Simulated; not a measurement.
```sh
dft run in.yaml --threads 2 --pin off --events-out ev --progress --plain --max-ram 4352MiB
```

```yaml
crystal:
  periodic: [false, false, false]
  atoms:
    - {symbol: Li, position_ang: [-1.337658, 2.017532, -1.394527]}
    - {symbol: O, position_ang: [-0.096300, 0.615623, -1.750942]}
    - {symbol: C, position_ang: [0.424645, -0.056051, -0.883457]}
    - {symbol: C, position_ang: [0.187216, 0.099097, 0.568360]}
    - {symbol: H, position_ang: [1.147017, 0.289861, 1.061452]}
    - {symbol: H, position_ang: [1.132795, -0.847544, -1.191427]}
    - {symbol: H, position_ang: [-1.974905, 2.639908, -0.028174]}
    - {symbol: H, position_ang: [-0.173250, -0.855439, 0.967941]}
    - {symbol: H, position_ang: [-0.525448, 0.903687, 0.775990]}
basis:
  gaussian: {orbitals: def2-TZVPP}
hamiltonian: {xc: r2scan, dispersion: d4}
```

Describe the molecule in this file.

The molecule is C₂H₅LiO. The point group is Cs. Coordination: 1 Li bent; 1 O bent; 1 C trigonal planar; 1 C tetrahedral.

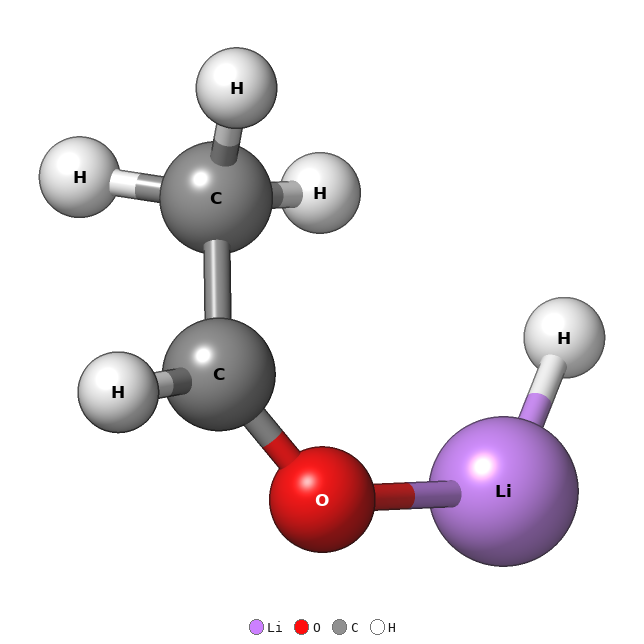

Time and hardware: the r2SCAN-D4/def2-TZVPP run behind this (9 atoms in its input) needed 4.4 s of wall time on 2 threads of Arm Neoverse V1. The host was shared with other jobs. The program was a development build.
